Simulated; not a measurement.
# Monolayer MnO2 (1H type, a generated structure): what a tunnelling microscope would see, part 3 of 3

Aim: relax monolayer MnO2 (1H type, a generated structure), then simulate its STM images at several biases.

DFT PBE+D3(BJ), scalar-relativistic, plane waves, PAW.

### Step 5. Densities by energy window

The windows are in eV from the zero of bias; a denser mesh resolves them.

input.yaml

```yaml
crystal:
  lattice:
    - [2.6459023262, 0.0, 0.0]
    - [-1.3229511631, 2.2914186305, 0.0]
    - [0.0, 0.0, 19.2528039551]
  atoms:
    - { symbol: Mn, position: [0.0, 0.0, 0.5000000076], spin: 1.03 }
    - { symbol: O, position: [0.3333333333, 0.6666666667, 0.5586131122] }
    - { symbol: O, position: [0.3333333333, 0.6666666667, 0.4413868802] }
basis:
  ecutwfc: 420.0
  fft_grid_basis: typed
kpoints:
  mp_grid: { grid: [36, 36, 1] }
hamiltonian:
  xc: pbe
  dispersion: d3bj
  pseudopotentials: { kind: paw }
scf:
  occupations: { method: gaussian, width: 0.05 }
output:
  forces: true
  eigenvalues: true
  populations: true
  band_densities:
    - { e_range: [-2.0, -1.0] }
    - { e_range: [-1.0, -0.5] }
    - { e_range: [-0.5, -0.25] }
    - { e_range: [-0.25, 0.0] }
    - { e_range: [0.0, 0.25] }
    - { e_range: [0.25, 0.5] }
    - { e_range: [0.5, 1.0] }
    - { e_range: [1.0, 1.5] }
  band_residual_tolerance: 1.0e-05
  write_potential: true
  elf: true
  write_density: true
  volumetric_format: npy
efield:
  axis: 3
  dipole_correction: true
  ramp_width: 0.04
magnetization:
  spin_polarized: true
checkpoint:
  read: start.run
  write: ck
  compress: false
  write_wavefunctions: false
  write_every: 100000
```

Command:

```
$ dft run input.yaml --threads 1 --pin off --max-ram 2211MiB --backend cpu --events-out ev --progress --plain --runs-dir out
```

Log:

```text
Warning: checkpoint.read: spin seed differs: saved bccc09b97130…, current c8cee1f5cfdb…; the loaded state replaces the seed-built initial guess (but the starting_ns of a DFT+U solve that opens without the state's occupation matrices), so the run may converge into the producing seed's basin, or, where the symmetry group that follows from this deck's starting moments and starting_ns does not hold the saved magnetisation, lose that magnetisation at its first build. Where atoms have moved since the state was saved, this difference can also decide whether moments are moved with them. A self-consistent run of this deck without the state starts from its starting moments and, under a DFT+U term, its starting_ns
Warning: RAYON_NUM_THREADS=1 ignored (pool sized by the plan → 1); use --threads N
Engine: dft, aarch64-unknown-linux-gnu
Pseudopotentials: kind: paw
Pseudopotential: Mn, paw, valence charge 15, recommended cutoff 420 eV (normal), Mn.paw
Pseudopotential: O, paw, valence charge 6, recommended cutoff 420 eV (normal), O.paw
Functional definition: PBE
  parameter kappa = 0.804
  parameter beta = 0.06672455060314922
  exchange = pbe_x(kappa = kappa, mu = beta*pi^2/3)
  correlation = pbe_c(beta = beta)
Crystal: 3 atoms, lattice volume = 116.727 Å³
Basis set: ecut = 420 eV, 2327 PW (Γ), exchange–correlation on 36×36×270 points (8 copies of the dense FFT grid, shifted against one another)
Bands: 19, of which v1, the nominal top of the filled ones, is band 14 counted from 1 (13 counted from 0)
Symmetry: 6 space group operations
k-points: 127 of 1296 (time reversal used)
Non-local potential: Mn, projectors of the file, l = 0: 3, l = 1: 2, l = 2: 3, l = 3: 1
Non-local potential: O, projectors of the file, l = 0: 2, l = 1: 2, l = 2: 1
PAW form: soft (Blöchl's): semilocal exchange-correlation on the pseudo side does not see the compensation charge
PAW one-centre angular grid: Mn, 590 points (default); XC on 64 Gauss nodes
PAW one-centre angular grid: O, 110 points (default); XC on 64 Gauss nodes
Initial density: read from a saved state, or passed on in memory by an earlier SCF of this step, an earlier step, the calling program or the single point that the run made first
Stability of the state it starts from, as read at its close in the collinear treatment: not read, because the mixer in use, unlike msr1, does not test its closes by its own steps (another_mixer); its run was given moments
Starting moments: Σ|m| = 1.03 μB on 1 of 3 sites; this step starts from the density that it was given
Initial wavefunctions: pseudopotential atomic-orbital guess
Functional: x = pbe(κ = 0.804, μ = 0.2195149727645171), c = pbe(β = 0.06672455060314922)
iter 1 solved again at ethr=1.05e-6 eV; its pass at ethr=3.10e-3 eV (dr2=2.83e-4 eV) is discarded
SCF iter   1: F=—  HF=-5032.763713 eV  |F-HF|=—  |Δ(HF+E_count)|=         —  Δρ=5.73e-4 (↑5.52e-4 ↓5.73e-4)  dr2=1.68e-5  dr2_m=3.22e-4  M=0.956 μB ∫|m|=1.101 μB  β_m=1.20  ethr=1.05e-6  p=0.000 e·Å  D=2.07e-7 V/Å  ΔV_dip=-0.00 eV  dr2_dipole=4.16e-13  V_vac-E_F(+/−)=6.73/6.73 eV  ⟨swp⟩=4.1  Hψ=45027  notcnv=0
efield: sawtooth ramp at fractional position 0.9800 (handed on by an earlier solve), width 0.0400; the density the first Hamiltonian is built on has a dipole p = 0.000 e·Å; the dipole correction subtracts the counter field D = 2.07e-7 V/Å, which shifts the + side's vacuum level by -0.00 eV against the − side's; the planar-averaged density in the ramp window peaks in size at 8.4e-7 e/Å³
preconditioner: auto → LDOS  [metal: Δε(μ)=0.010 eV  Ē_g=11.804 eV  σ=0.050 eV  W_gap=0.11  n_scr=12 (ndim 8)  ℏωp=15.0 eV  f_vac=0.744  D(μ)=1.56/eV (n_scr^D=8)]
spin=Collinear: LDOS preconditioning applied to the charge; magnetization (m = ρ↑ − ρ↓) channel mixes plain (no charge-response kernel on spin).
SCF iter   2: F=—  HF=-5032.763697 eV  |F-HF|=—  |Δ(HF+E_count)|=   1.55e-5  Δρ=1.63e-4 (↑1.03e-4 ↓1.63e-4)  dr2=1.52e-5  dr2_m=6.10e-6  M=0.952 μB ∫|m|=1.096 μB  β_m=0.36  ethr=6.22e-8  p=0.000 e·Å  D=1.59e-7 V/Å  ΔV_dip=-0.00 eV  dr2_dipole=2.86e-13  V_vac-E_F(+/−)=6.73/6.73 eV  ⟨swp⟩=2.1  Hψ=8274  notcnv=0
density mixer auto → msr1: a metal under ldos (density of states about μ 1.89 of a free-electron gas's, 12 screened modes)
SCF iter   3: F=—  HF=-5032.763770 eV  |F-HF|=—  |Δ(HF+E_count)|=   7.27e-5  Δρ=1.16e-4 (↑6.63e-5 ↓1.16e-4)  dr2=4.92e-6  dr2_m=4.99e-6  M=0.949 μB ∫|m|=1.093 μB  β_m=0.50  ethr=5.61e-8  p=0.000 e·Å  D=1.00e-7 V/Å  ΔV_dip=-0.00 eV  dr2_dipole=4.39e-14  V_vac-E_F(+/−)=6.73/6.73 eV  ⟨swp⟩=2.5  Hψ=7906  notcnv=0
SCF iter   4: F=—  HF=-5032.763894 eV  |F-HF|=—  |Δ(HF+E_count)|=   1.25e-4  Δρ=1.43e-4 (↑7.49e-5 ↓1.43e-4)  dr2=5.00e-6  dr2_m=1.15e-5  M=0.942 μB ∫|m|=1.083 μB  β_m=0.66  ethr=1.82e-8  p=0.000 e·Å  D=9.22e-8 V/Å  ΔV_dip=-0.00 eV  dr2_dipole=3.52e-15  V_vac-E_F(+/−)=6.72/6.72 eV  ⟨swp⟩=3.0  Hψ=8900  notcnv=0
SCF iter   5: F=—  HF=-5032.763908 eV  |F-HF|=—  |Δ(HF+E_count)|=   1.38e-5  Δρ=4.16e-5 (↑4.16e-5 ↓2.81e-5)  dr2=3.50e-7  dr2_m=1.07e-6  M=0.938 μB ∫|m|=1.075 μB  β_m=0.83  ethr=1.82e-8  p=0.000 e·Å  D=5.00e-8 V/Å  ΔV_dip=-0.00 eV  dr2_dipole=6.09e-15  V_vac-E_F(+/−)=6.72/6.72 eV  ⟨swp⟩=2.8  Hψ=8647  notcnv=0
SCF iter   6: F=—  HF=-5032.763910 eV  |F-HF|=—  |Δ(HF+E_count)|=   1.98e-6  Δρ=1.31e-5 (↑1.27e-5 ↓1.31e-5)  dr2=6.82e-8  dr2_m=1.39e-7  M=0.938 μB ∫|m|=1.074 μB  β_m=0.92  ethr=3.70e-10  p=0.000 e·Å  D=6.13e-8 V/Å  ΔV_dip=-0.00 eV  dr2_dipole=8.79e-16  V_vac-E_F(+/−)=6.72/6.72 eV  ⟨swp⟩=18.6  Hψ=49639  notcnv=0
SCF iter   7: F=—  HF=-5032.763910 eV  |F-HF|=—  |Δ(HF+E_count)|=   1.39e-7  Δρ=6.48e-6 (↑6.48e-6 ↓4.03e-6)  dr2=5.51e-8  dr2_m=1.12e-8  M=0.938 μB ∫|m|=1.075 μB  β_m=0.88  ethr=2.53e-10  p=0.000 e·Å  D=7.60e-8 V/Å  ΔV_dip=-0.00 eV  dr2_dipole=4.04e-16  V_vac-E_F(+/−)=6.72/6.72 eV  ⟨swp⟩=17.3  Hψ=43438  notcnv=0
SCF iter   8: F=-5032.763910 eV  HF=-5032.763910 eV  |F-HF|=2.06e-10  |Δ(HF+E_count)|=   1.26e-9  Δρ=2.14e-6 (↑1.56e-6 ↓2.14e-6)  dr2=3.47e-9  dr2_m=1.94e-9  M=0.938 μB ∫|m|=1.075 μB  ethr=2.04e-10  p=0.000 e·Å  D=6.22e-8 V/Å  ΔV_dip=-0.00 eV  dr2_dipole=6.56e-17  V_vac-E_F(+/−)=6.72/6.72 eV  ⟨swp⟩=15.7  Hψ=39605  notcnv=0
SCF 1 converged in 8 iterations: F = -5032.763910 eV  dr2 = 3.47e-9
WARN: The output density's exchange-correlation potential varies sharply where the density is thin. Do not read a vacuum level from v_tot or v_xc, or from such a field of the output density. On a cell that repeats whose density bears no net charge and no dipole along the vacuum's axis use v_es (v_loc + v_h of the components); under efield.dipole_correction with no amplitude use v_es + v_field, which holds any external_charges[].barrier, or the levels of the report's work_function block, which leave it out; under a non-zero efield.amplitude the vacuum is tilted and has no level; on a cell that repeats and bears such a dipole with no correction it is tilted too, and efield.dipole_correction with no amplitude gives each side of its ramp a level where efield: is served; in a cell that repeats whose density bears a net charge (total_charge, or a fill off its count) it is curved and has none; of a slab under crystal.periodic whose density bears no net charge use v_es, which has a level on each side, short of where the two are joined; of another it falls or rises all the way out and has none; of a slab beside external_charges read slab_vacuum_level instead, which it has where they leave it neutral. The grid or the basis barely resolves most such structure, and the values can differ between equally converged runs; as a rule a tighter scf.convergence.dr2_threshold does not remove it. Where the density itself ripples (under the LDA too) a higher basis.ecutwfc lessens it. The files hold the spikes' plane waves up to the density's cutoff. Files: v_tot_of_output_density and the like, and their columns of v_z.tsv (output.write_potential); v_xc_of_output_density and the like, and their columns of v_comp_z.tsv (output.write_potential_components). Measured: with its Gaussian average of σ = 0.25 Å subtracted twice, the exchange-correlation potential is over 0.1 eV at 571 of the grid points where the equally averaged density (valence and model cores) is under 1e-3 e/Å³, and 0.393 eV at the most among them, at an averaged density of 3.7e-8 e/Å³. The input density's (outcome.potential() and, of a run that writes arrays, v_tot and v_xc) is over 0.1 eV, so measured, at 284 points of its own thin density, 0.465 eV at the most. See output.write_potential in the manual, Limitations
NSCF: frozen V_eff on 41 k-points
efield: sawtooth ramp at fractional position 0.9800 (kept from the solve that this one continues, or follows in the run), width 0.0400; the density the first Hamiltonian is built on has a dipole p = 0.000 e·Å; the dipole correction subtracts the counter field D = 6.22e-8 V/Å, which shifts the + side's vacuum level by -0.00 eV against the − side's; the planar-averaged density in the ramp window peaks in size at 8.3e-7 e/Å³
SCF converged after 8 iterations
Magnetization: 0.9380 μB (13.9690 up, 13.0310 down)
Absolute magnetization: 1.0747 μB (∫|ρ↑−ρ↓|, with the PAW one-centre terms)
Spin contamination: 0.0180 ħ² per cell (⟨S²⟩ above its minimum at these occupations)
Per-site moments (μB) at R_I (Å): [(0.9058717530016794, 0.7834282492201627), (-0.026365696135235296, 0.7834282492201627), (-0.026365658492431637, 0.7834283568087689)]
Free energy (F): -5032.763910 eV
Harris-Foulkes:  -5032.763910 eV  (|F-HF|=2.06e-10)
Internal energy: -5032.761968 eV  (E = F + TS)
E sigma→0 (E₀):  -5032.762939 eV
Entropy (-TS):   -0.001943 eV (-0.648 meV/atom)
Fermi energy:    -2.420362 eV
Dipole field:    D = 0.000000 V/Å  (p = 0.000000 e·Å, saw-weighted, corrected)
Work function:   Φ+ = 6.7204 eV   Φ− = 6.7204 eV
Levels:          The Fermi level and band energies are counted from a zero that moves with the ramp; work functions are not
--- Per-component energies (eV) ---
  E_band       = -668.579004
  E_kinetic    = 652.878292
  E_local      = -27345.350711  (includes V_loc(G=0)·N_el)
  E_nonlocal   = 331.151549
  E_hartree    = 13192.845494
  E_xc         = -261.511031
  E_vxc        = -334.270760  (∫ρ·V_xc dr)
  E_paw        = -1609.170615  (= ΣΔE_a)
  E_vpaw       = -358.683898  (= ΣTr[D̂ρ^β])
  E_aug_tail   = 0.004729  (compensation charges beyond the density's cutoff)
  E_efield     = 0.000000  (sawtooth field / dipole correction)
  E_vefield    = -0.000000  (∫n·V_field dr)
  E_ewald      = 10006.697800
  E_disp       = -0.307474  (pairwise vdW)
  E_smearing   = -0.001943  (= −TS)
  E_closure    = 0.000000  (closes the sum)
  Σ components = -5032.763910   (vs F -5032.763910, Δ=0.00e0)
--- Forces (eV/Å), atoms counted from 1 ---
  atom   1  Mn     0.00000000    -0.00000000    -0.00000769
  atom   2  O      0.00000000    -0.00000000    -0.00209350
  atom   3  O      0.00000000    -0.00000000     0.00210119
  max |Σ_I F_I| component: 1.01e-9 eV/Å
--- Band table (eV; the first three rows and the last of 254) ---
  k-point 0 ↑: bands = ["-83.8402", "-52.5047", "-52.4445", "-52.4445", "-23.4465", "-21.5746", "-9.9640", "-7.8865", "-7.8865", "-6.4381", "-6.4381", "-5.2394", "-3.6090", "-1.8680", "-1.8680", "-1.8049", "-1.8049", "3.1575", "4.0516"]
  k-point 1 ↑: bands = ["-83.8398", "-52.5042", "-52.4472", "-52.4451", "-23.4361", "-21.5711", "-9.9514", "-7.9075", "-7.8757", "-6.4716", "-6.4536", "-5.2159", "-3.6231", "-1.8802", "-1.8538", "-1.8167", "-1.8139", "3.1971", "4.0733"]
  k-point 2 ↑: bands = ["-83.8387", "-52.5027", "-52.4552", "-52.4469", "-23.4051", "-21.5606", "-9.9141", "-7.9682", "-7.8432", "-6.5631", "-6.4985", "-5.1552", "-3.6663", "-1.9132", "-1.8487", "-1.8401", "-1.8120", "3.3124", "4.1383"]
  k-point 126 ↓: bands = ["-82.6297", "-51.5371", "-51.4898", "-51.4241", "-21.8001", "-20.9964", "-9.6512", "-8.4933", "-8.4133", "-7.9392", "-6.9131", "-5.6892", "-3.9256", "-2.5369", "-0.8547", "-0.6342", "-0.0502", "8.2823", "12.0614"]
--- Löwdin populations: 3 sites ---
  site symbol       q [e]    m [muB]
     0     Mn     13.9505     0.9810
     1      O      6.4617    -0.0222
     2      O      6.4617    -0.0222
  spilling = 0.004675 (of n_electrons = 27.000000)
--- Band densities, each state counted as filled ---
  window                                       electrons  max residual (eV)  cut levels
  e_range: [-2, -1]                  0.266204 + 0.874228             7.5e-9           0
  e_range: [-1, -0.5]                0.344907 + 0.083333             6.0e-9           0
  e_range: [-0.5, -0.25]             0.233796 + 0.041667             6.9e-9           0
  e_range: [-0.25, 0]                0.268519 + 0.030093             7.2e-9           0
  e_range: [0, 0.25]                 0.532407 + 0.087963             3.7e-6           0
  e_range: [0.25, 0.5]               0.629630 + 0.252315             3.3e-6           0
  e_range: [0.5, 1]                  0.513889 + 0.962191             3.5e-6           0
  e_range: [1, 1.5]                  0.665895 + 1.325617             3.4e-6           0
```

Wall time 4.3 min (1 thread of Arm Neoverse N1, shared host); peak memory 0.75 GiB.

This gives work function 6.72 eV.

band_densities.tsv:

```
# window	n_electrons_up	n_electrons_dn	max_residual_ev	n_cut_levels
# fermi_ev = -2.420362
# range_zeros_ev = -2.420362 -2.420362
# range_zeros_ev: from where a range's energies are measured, in spin up and in spin down where the run solves two channels
e_range_-2_-1	0.266204	0.874228	7.540e-9	0
e_range_-1_-0.5	0.344907	0.083333	5.972e-9	0
e_range_-0.5_-0.25	0.233796	0.041667	6.919e-9	0
e_range_-0.25_0	0.268519	0.030093	7.220e-9	0
e_range_0_0.25	0.532407	0.087963	3.745e-6	0
e_range_0.25_0.5	0.629630	0.252315	3.335e-6	0
e_range_0.5_1	0.513889	0.962191	3.504e-6	0
e_range_1_1.5	0.665895	1.325617	3.442e-6	0
```

### Step 6. Tersoff–Hamann images

Tersoff–Hamann simulation (s-wave tip); biases are sample biases.

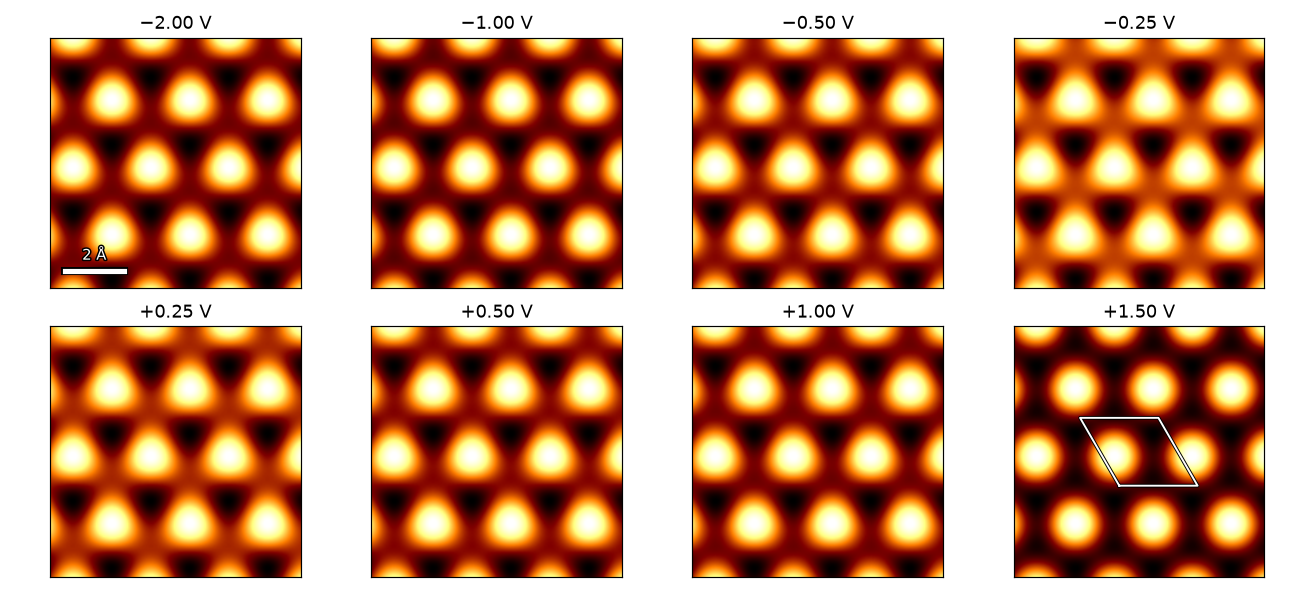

Constant-height images of monolayer MnO2 (1H type, a generated structure) at 8 sample biases, each on its own colour scale; the last shows the surface cell.

How do the images change with bias?

```json
{"bias": "−2.00 V", "height (Å)": "2.5", "bright/dark": "2", "brightest over": "top O atoms"}
{"bias": "−1.00 V", "height (Å)": "2.5", "bright/dark": "1.7", "brightest over": "top O atoms"}
{"bias": "−0.50 V", "height (Å)": "2.5", "bright/dark": "1.7", "brightest over": "top O atoms"}
{"bias": "−0.25 V", "height (Å)": "2.5", "bright/dark": "2.5", "brightest over": "top O atoms"}
{"bias": "+0.25 V", "height (Å)": "2.5", "bright/dark": "1.6", "brightest over": "top O atoms"}
{"bias": "+0.50 V", "height (Å)": "2.5", "bright/dark": "1.3", "brightest over": "top O atoms"}
{"bias": "+1.00 V", "height (Å)": "2.5", "bright/dark": "1.3", "brightest over": "top O atoms"}
{"bias": "+1.50 V", "height (Å)": "2.5", "bright/dark": "1.4", "brightest over": "top O atoms"}
```

The slab has states at the Fermi level, though not all of them need reach the top face. Its work function (top face) is 6.72 eV.

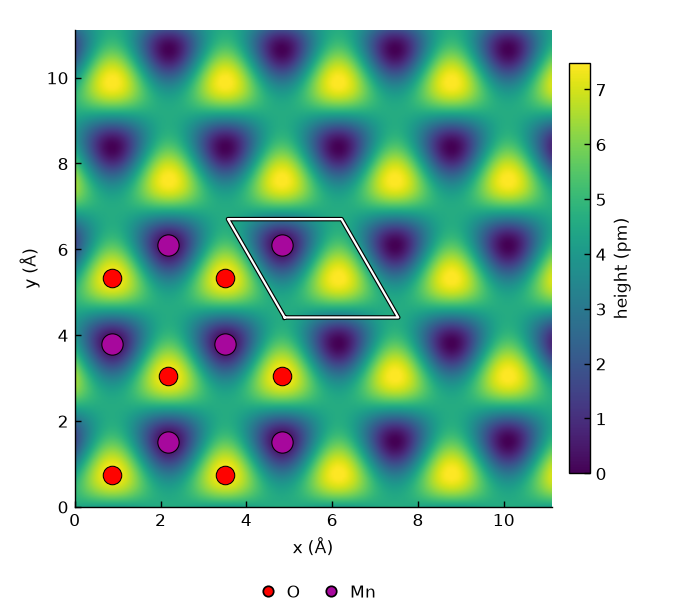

Constant-current image at a set point of 2.9 × 10⁻⁹ e/Å³, bias −0.25 V (filled states); exposed atoms are drawn over one corner and one cell is outlined.

The brightest spots lie over the top O atoms; the darkest points are over the Mn atoms about 1.1 Å below the slab's top atoms. The corrugation is 7 pm at a mean tip height of 4.5 Å.

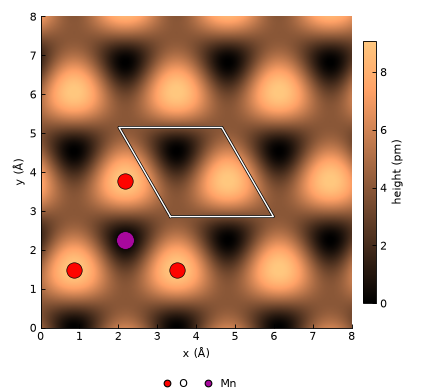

Constant-current image at a set point of 3.6 × 10⁻⁶ e/Å³, bias +0.25 V (empty states); exposed atoms are drawn over one corner and one cell is outlined.

The brightest spots lie over the top O atoms; the darkest points are over the Mn atoms about 1.1 Å below the slab's top atoms. The corrugation is 9 pm at a mean tip height of 3.0 Å.

### Step 7. Decay, spin and depth

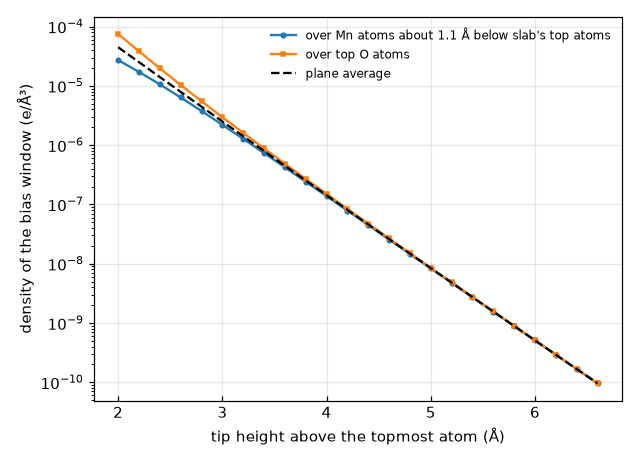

Approach curves over monolayer MnO2 (1H type, a generated structure) at a sample bias of −1.00 V.

How fast does the current decay, and what apparent barrier height does that imply?

Near 4 Å the plane average falls as exp(−2.85 z/Å), a factor of 17 per ångström, which gives an apparent barrier of 7.7 eV (0.952 eV Å² times the slope squared). The vacuum level lies 6.72 eV above zero bias.

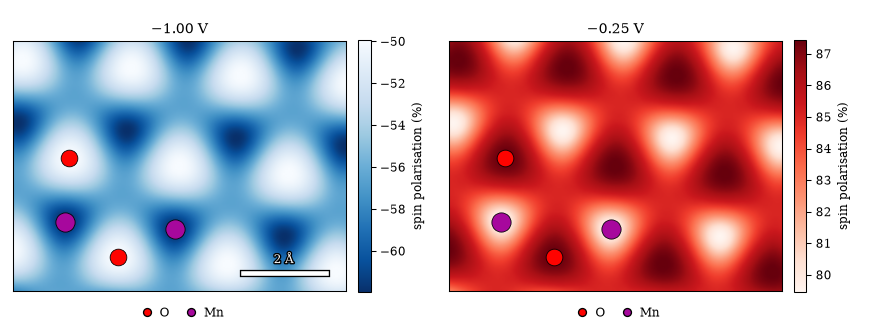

Spin polarisation (up minus down, over the sum) of the tunnelling density 3.0 Å above monolayer MnO2 (1H type, a generated structure).

What would a spin-polarised tip see, and which atoms carry the moments?

At −1.00 V the plane average is −55 %, from −62 % over the Mn atoms about 1.1 Å below the slab's top atoms to −50 % over the top O atoms. At −0.25 V the plane average is +85 %, from +79 % over the Mn atoms about 1.1 Å below the slab's top atoms to +87 % over the top O atoms. The cell's net moment is 0.9 μB; the highest magnetic atoms carry +0.9 μB (Mn, 1.1 Å below the top).

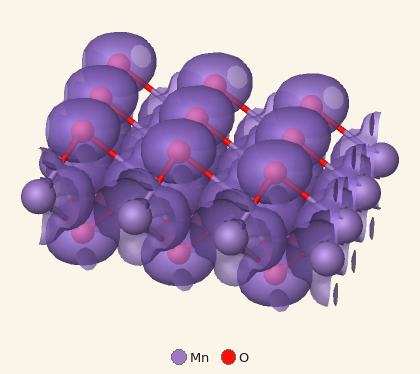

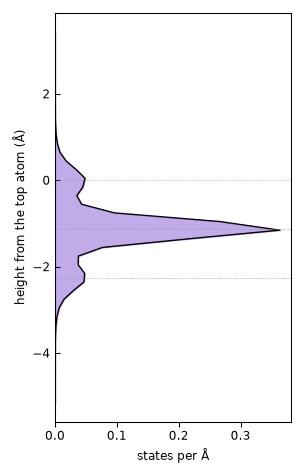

Density of all states between −0.25 and 0.00 eV from the Fermi level in monolayer MnO2 (1H type, a generated structure): purple isosurface at 4.6 × 10⁻³ e/Å³, seen from the side, tilted, and its sum over planes (dotted lines mark the atomic planes).

The density is that of the smooth PAW orbitals, smoothed near the nuclei.

How is this energy window spread over the atomic planes?

The window holds 0.3 states per cell. Shares by plane, top to bottom: O 14 %, Mn 71 %, O 14 %. 

### Step 8. What came out

The summary covers parts 1 to 3.

```
                            quantity         value
             work function, top face       6.72 eV
         gap of the slab on its mesh  none (metal)
                              moment  0.94 μB/cell
corrugation at −0.25 V, tip 4.5 Å up          7 pm
corrugation at +0.25 V, tip 3.0 Å up          9 pm
```

At −0.25 V the brightest spots lie over the top O atoms; the darkest points are over the Mn atoms about 1.1 Å below the slab's top atoms. At +0.25 V the brightest spots lie over the top O atoms; the darkest points are over the Mn atoms about 1.1 Å below the slab's top atoms. A real tip's own states and forces would change the contrast.
